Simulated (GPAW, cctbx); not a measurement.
# MnO₂: does the functional change the density? PBE, LDA, revPBE and r²SCAN

MnO₂, trigonal, space group P3̄m1 (No. 164); a = 2.894 Å and c = 5.313 Å. The same cell was run with PBE, LDA, revPBE and r²SCAN in GPAW, and the bars show how far three structure factors of the conventional cell lie from those by PBE. The geometry is the one relaxed with PBE. The run is spin-polarised and started ferromagnetic. Core electrons are frozen as in free atoms, for r²SCAN as in those by PBE.

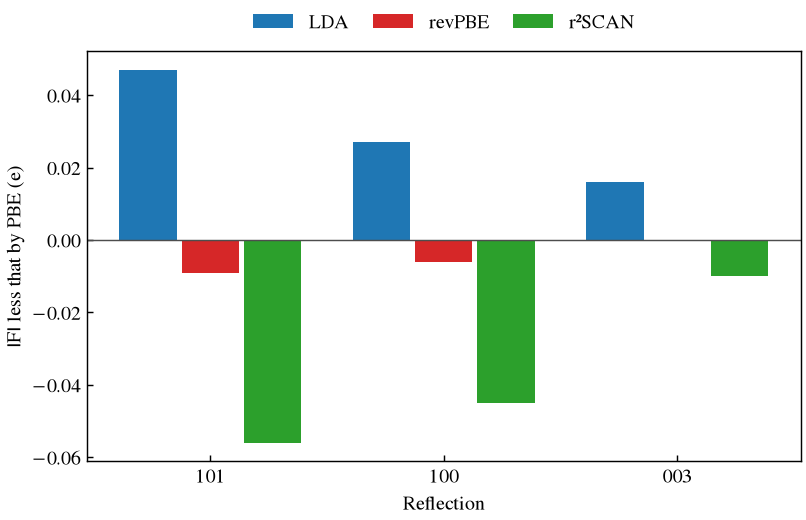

```
functional  F(101) (e)  F(100) (e)  F(003) (e)
       PBE       7.308      13.065       7.702
       LDA       7.355      13.092       7.718
    revPBE       7.299      13.059       7.702
    r²SCAN       7.252      13.020       7.692
```

The largest difference is −0.056 e, by r²SCAN on 101. For comparison, bonding itself changes |F| of 101 by −0.476 e with PBE, so the choice of functional is a small correction to it. The structure is taken as given: this run doesn't tell whether it is the form that the compound takes at room conditions.

Values given without a source come from calculations.

Measured cost of the runs behind these results (MnO2), on shared hosts:

| program | run | level | atoms | k-mesh | cutoff | hardware | runs | wall time |
| --- | --- | --- | --- | --- | --- | --- | --- | --- |
| GPAW | SCF and density | PBE, spin-polarised | 3 | 7×7×4 | 550 eV | 4 MPI ranks of Arm Neoverse V2 | 1 | 8.7 s |
| cctbx | structure factors | – | – | – | – | 1 thread of Arm Neoverse V2 | 4 | 0.21 to 0.24 s each |
| GPAW | SCF and density | LDA, spin-polarised | 3 | 7×7×4 | 550 eV | 4 MPI ranks of Arm Neoverse V2 | 1 | 8.2 s |
| GPAW | SCF and density | revPBE, spin-polarised | 3 | 7×7×4 | 550 eV | 4 MPI ranks of Arm Neoverse V2 | 1 | 8.5 s |
| GPAW | SCF and density | r2SCAN, spin-polarised | 3 | 7×7×4 | 550 eV | 4 MPI ranks of Arm Neoverse V2 | 1 | 18 s |

Each time is that of one step. Some steps read the files of earlier runs, which need not all be listed here.
